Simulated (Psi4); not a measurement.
# CH2BCl2F (SMILES FB(Cl)CCl): revPBE/6-31G(d) (spherical functions)

What is the vertical ionisation energy of CH2BCl2F at revPBE/6-31G* (spherical functions)? 

The calculation is run with Psi4 1.11.

## (1) The molecule

CH2BCl2F has 7 atoms, charge 0, and is taken as a singlet. As SMILES, `FB(Cl)CCl`. The coordinates come from a PBE0-D4/def2-TZVP relaxation. This is one conformer, not always the lowest.

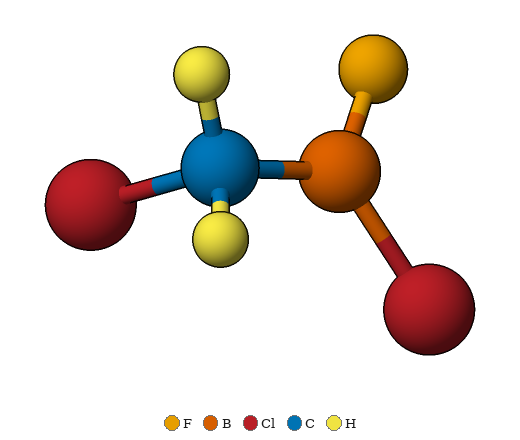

Viewed from a chosen angle; fluorine amber, boron orange, chlorine red, carbon blue, hydrogen yellow.

## (2) Energy and forces at revPBE/6-31G(d) (spherical functions)

ch2bcl2f.xyz

```xyz
7
CH2BCl2F
F      1.449400    -0.768200     1.018700
B      0.354900    -0.746900     0.290100
Cl    -0.248500    -2.263700    -0.333500
C     -0.356700     0.616100    -0.021200
Cl     0.484700     1.203800    -1.493400
H     -0.209600     1.364300     0.756900
H     -1.413000     0.526600    -0.263300
```

calc.py

```python
import psi4

psi4.set_memory(2200000000)
psi4.set_num_threads(1)
psi4.core.set_output_file('run.log', False)

with open('ch2bcl2f.xyz') as f:
    atoms = ''.join(f.readlines()[2:])
m = psi4.geometry('0 1\n' + atoms + 'symmetry c1\nno_reorient\nno_com')

options = {'basis': '6-31G*', 'puream': True, 'e_convergence': 1e-09, 'd_convergence': 1e-08, 'scf_type': 'pk', 'dft_radial_points': 99, 'dft_spherical_points': 590}
psi4.set_options(options)

result, w = psi4.gradient("revpbe", return_wfn=True)
psi4.oeprop(w, "DIPOLE", "QUADRUPOLE", "MAYER_INDICES", title="REVPBE")
print('gradient / Eh bohr^-1')
print(result.np.round(6))
print(f'energy = {w.energy():.10f} Eh')
```

Command:

```sh
$ python calc.py
```

run.log:

```text
[...]
  Running in c1 symmetry.
[...]
  Nuclear repulsion =  251.699498113820738
[...]
  Multiplicity = 1
[...]
  Nalpha       = 28
  Nbeta        = 28
[...]
    Number of basis functions: 82
[...]
   @RKS iter   1: -1084.05515605535493   -5.27771e-02   7.28623e-03 ADIIS/DIIS
[...]
   @RKS iter  12: -1084.23432979119502   -2.50111e-12   4.19868e-09 DIIS
[...]
  @RKS Final Energy: -1084.23432979119502
   => Energetics <=
    Nuclear Repulsion Energy =            251.6994981138207379
    One-Electron Energy =               -1996.8941062408932794
    Two-Electron Energy =                 738.0226200823567524
    DFT Exchange-Correlation Energy =     -77.0623417464793050
    Empirical Dispersion Energy =           0.0000000000000000
    VV10 Nonlocal Energy =                  0.0000000000000000
    Total Energy =                      -1084.2343297911950231
[...]
  -Total Gradient:
     Atom            X                  Y                   Z
    ------   -----------------  -----------------  -----------------
       1       -0.016640757318     0.000361564797    -0.011122304139
       2        0.007147058164    -0.000906547165     0.002707231257
       3        0.004645286844     0.011027689597     0.004488761428
       4        0.003394605650     0.001218061938    -0.003684867150
       5       -0.006790470952    -0.006276958760     0.012893253778
       6       -0.000052870744    -0.005326964726    -0.006093849779
       7        0.008319747327    -0.000071530237     0.000823604147
[...]
 Multipole Moments:
 ------------------------------------------------------------------------------------
     Multipole            Electronic (a.u.)      Nuclear  (a.u.)        Total (a.u.)
 ------------------------------------------------------------------------------------
 L = 1.  Multiply by 2.5417464519 to convert [e a0] to [Debye]
 Dipole X            :        -28.9124892           28.4813852           -0.4311040
 Dipole Y            :         43.8636086          -43.6131782            0.2504304
 Dipole Z            :         38.4300263          -37.9307718            0.4992546
 Magnitude           :                                                    0.7055644
 L = 2.  Multiply by 1.3450342976 to convert [e a0^2] to [Debye ang]
 Quadrupole XX       :       -128.7645622           97.7907234          -30.9738388
 Quadrupole XY       :        -21.0075648           20.6669528           -0.3406120
[...]
```

The script printed:

```text
gradient / Eh bohr^-1
[[-1.6641e-02  3.6200e-04 -1.1122e-02]
 [ 7.1470e-03 -9.0700e-04  2.7070e-03]
 [ 4.6450e-03  1.1028e-02  4.4890e-03]
 [ 3.3950e-03  1.2180e-03 -3.6850e-03]
 [-6.7900e-03 -6.2770e-03  1.2893e-02]
 [-5.3000e-05 -5.3270e-03 -6.0940e-03]
 [ 8.3200e-03 -7.2000e-05  8.2400e-04]]
energy = -1084.2343297912 Eh
```

Wall time 39 s (1 thread of Intel Xeon Platinum 8259CL at 2.50GHz (Skylake/Cascade Lake), shared host); peak memory 1 GiB.

## (3) The doublet cation: a single-point energy at U-revPBE/6-31G(d) (spherical functions)

calc.inp

```
memory 2.2 GB

molecule geom {
  1 2
  F      1.449400    -0.768200     1.018700
  B      0.354900    -0.746900     0.290100
  Cl    -0.248500    -2.263700    -0.333500
  C     -0.356700     0.616100    -0.021200
  Cl     0.484700     1.203800    -1.493400
  H     -0.209600     1.364300     0.756900
  H     -1.413000     0.526600    -0.263300
  symmetry c1
}

set {
  basis                6-31G*
  reference            uks
  puream               true
  e_convergence        1e-09
  d_convergence        1e-08
  scf_type             pk
  dft_radial_points    99
  dft_spherical_points 590
  maxiter              100
}

energy_value, wavefunction = energy("revpbe", return_wfn=True)
oeprop(wavefunction, "LOWDIN_CHARGES", "DIPOLE", "QUADRUPOLE")
```

Command:

```sh
$ psi4 -n 1 calc.inp calc.out
```

calc.out:

```text
[...]
  Running in c1 symmetry.
[...]
  Nuclear repulsion =  251.699498113820709
[...]
  Multiplicity = 2
[...]
  Nalpha       = 28
  Nbeta        = 27
[...]
    Number of basis functions: 82
[...]
   @UKS iter   1: -1083.64034096312639    3.62038e-01   7.46935e-03 DIIS/ADIIS
[...]
   @UKS iter  18: -1083.85383066847953   -4.54747e-12   2.43317e-09 DIIS
[...]
   @S^2 Observed:                7.512917245E-01
[...]
    Orbital Energies [Eh]
    ---------------------
    Alpha Occupied:
       1A   -100.966248     2A   -100.928160     3A    -24.524305
       4A    -10.208682     5A     -9.466398     6A     -9.431356
       7A     -7.285145     8A     -7.281838     9A     -7.270480
      10A     -7.248144    11A     -7.243173    12A     -7.239483
      13A     -6.861016    14A     -1.342386    15A     -1.062694
      16A     -1.013560    17A     -0.877141    18A     -0.718306
      19A     -0.676893    20A     -0.666144    21A     -0.648737
      22A     -0.626267    23A     -0.613940    24A     -0.572156
      25A     -0.537600    26A     -0.528573    27A     -0.524105
      28A     -0.518235
    Alpha Virtual:
[...]
  @UKS Final Energy: -1083.85383066847953
   => Energetics <=
    Nuclear Repulsion Energy =            251.6994981138207095
    One-Electron Energy =               -1983.2786897137182223
    Two-Electron Energy =                 724.4186761833207129
    DFT Exchange-Correlation Energy =     -76.6933152519028312
    Empirical Dispersion Energy =           0.0000000000000000
    VV10 Nonlocal Energy =                  0.0000000000000000
    Total Energy =                      -1083.8538306684795316
[...]
 Multipole Moments:
 ------------------------------------------------------------------------------------
     Multipole            Electronic (a.u.)      Nuclear  (a.u.)        Total (a.u.)
 ------------------------------------------------------------------------------------
 L = 1.  Multiply by 2.5417464519 to convert [e a0] to [Debye]
 Dipole X            :          2.1301518           -2.8937503           -0.7635985
 Dipole Y            :         -2.5194360            3.3574661            0.8380301
 Dipole Z            :         -0.1930963            0.2293251            0.0362288
 Magnitude           :                                                    1.1343234
 L = 2.  Multiply by 1.3450342976 to convert [e a0^2] to [Debye ang]
 Quadrupole XX       :       -110.0726662           83.4547321          -26.6179341
 Quadrupole XY       :        -43.0400516           42.6749539           -0.3650978
[...]
```

It took 53 s on 1 thread of Intel Xeon Platinum 8259CL at 2.50GHz (Skylake/Cascade Lake), shared host; peak memory 1 GiB.

## (4) Summary of results

Level: revPBE/6-31G* (spherical functions).

```
                                          quantity           value
                    singlet CH2BCl2F: total energy  -1084.23433 Eh
                   singlet CH2BCl2F: dipole moment          1.79 D
                     singlet CH2BCl2F: HOMO energy        -7.06 eV
                     singlet CH2BCl2F: LUMO energy        -2.00 eV
                   singlet CH2BCl2F: HOMO–LUMO gap         5.06 eV
        singlet CH2BCl2F: largest force on an atom      1.029 eV/Å
                      doublet cation: total energy  -1083.85383 Eh
doublet cation: HOMO energy (highest over α and β)       -13.88 eV
 doublet cation: LUMO energy (lowest over α and β)       -13.55 eV
                              doublet cation: ⟨S²⟩           0.751
vertical ionisation energy (to the doublet cation)       10.354 eV
```

The vertical ionisation energy comes to 10.35 eV (999 kJ/mol). The largest force (singlet CH2BCl2F) is 1.03 eV/Å: the shape isn't a stationary point for this species at this level. The negative HOMO energy of the first species, 7.06 eV, lies 3.29 eV below that difference.
